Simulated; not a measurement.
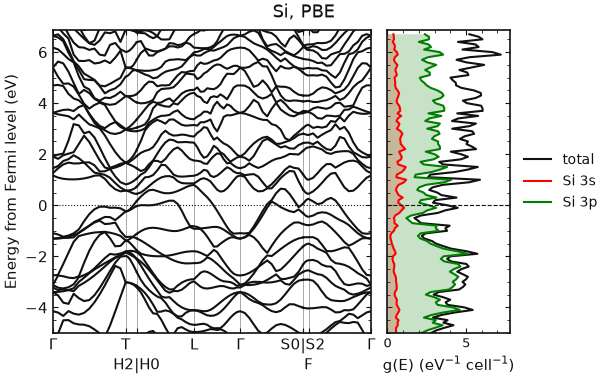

Band structure and density of states. Energies are counted from the Fermi level. The partial curves are projected on Löwdin-orthogonalised atomic shells.

> What lattice type does the k path imply?

A rhombohedral lattice: the path Γ–T–H2|H0–L–Γ–S0|S2–F–Γ runs through the special points of its Brillouin zone.

Input of the run:

```
crystal:
  lattice:
    - [3.7343775011, 2.1560438555, 3.5048330365]
    - [-3.7343775011, 2.1560438555, 3.5048330365]
    - [0.0, -4.312087711, 3.5048330365]
  atoms:
    - { symbol: Si, position: [0.7402686045, 0.8007517304, 0.4376601082] }
    - { symbol: Si, position: [0.4376601082, 0.7402686045, 0.8007517304] }
    - { symbol: Si, position: [0.8007517304, 0.4376601082, 0.7402686045] }
    - { symbol: Si, position: [0.5623398918, 0.1992482696, 0.2597313955] }
    - { symbol: Si, position: [0.1992482696, 0.2597313955, 0.5623398918] }
    - { symbol: Si, position: [0.2597313955, 0.5623398918, 0.1992482696] }
    - { symbol: Si, position: [0.1561511642, 0.8438488358, 0.5] }
    - { symbol: Si, position: [0.5, 0.1561511642, 0.8438488358] }
    - { symbol: Si, position: [0.8438488358, 0.5, 0.1561511642] }
basis:
  ecutwfc: 420
kpoints:
  mp_grid: { grid: [6, 6, 6] }
  band_path:
    path:
      - [[0.0, 0.0, 0.0], [0.5, 0.5, 0.5], [0.5810496, 0.4189504, 0.5]]
      - [[0.5, -0.4189504, 0.4189504], [0.5, 0.0, 0.0], [0.0, 0.0, 0.0], [0.4594752, -0.4594752, 0.0]]
      - [[0.5405248, 0.0, 0.4594752], [0.5, 0.0, 0.5], [0.0, 0.0, 0.0]]
    npoints: 14
hamiltonian:
  xc: pbe
scf:
  occupations: { method: gaussian, width: 0.1 }
  n_extra_bands: 22
output:
  forces: true
  stress: true
  eigenvalues: true
  populations: true
  dos: { projected: true, de: 0.02, nscf_kmesh: { grid: [8, 8, 8] } }
  bader: true
  write_density: true
  write_potential: true
  elf: true
  volumetric_format: npy
```

Command:
```bash
dft run input.yaml --threads 1 --pin off --max-ram 2560MiB --backend cpu --events-out ev --progress --plain --runs-dir out
```

> Metal, semiconductor or insulator?

A metal: 2 bands cross the Fermi level along this path.

> What is the density of states at the Fermi level?

The density of states at the Fermi level is about 3.6 per eV and cell (mean within 0.25 eV), or 0.4 per atom.

> Which states dominate at the Fermi level?

By projected weight, the states within 0.3 eV of the Fermi level are Si 3p (75 %) and Si 3s (25 %).

The structure is an invented one, so it need not be a known or stable phase.

The PBE single point behind this (9 atoms in its input) took 3.9 min of wall time on one thread of Arm Neoverse V1, with a peak memory of 0.6 GiB. The host was shared, so the time is rough. The program was a development build.
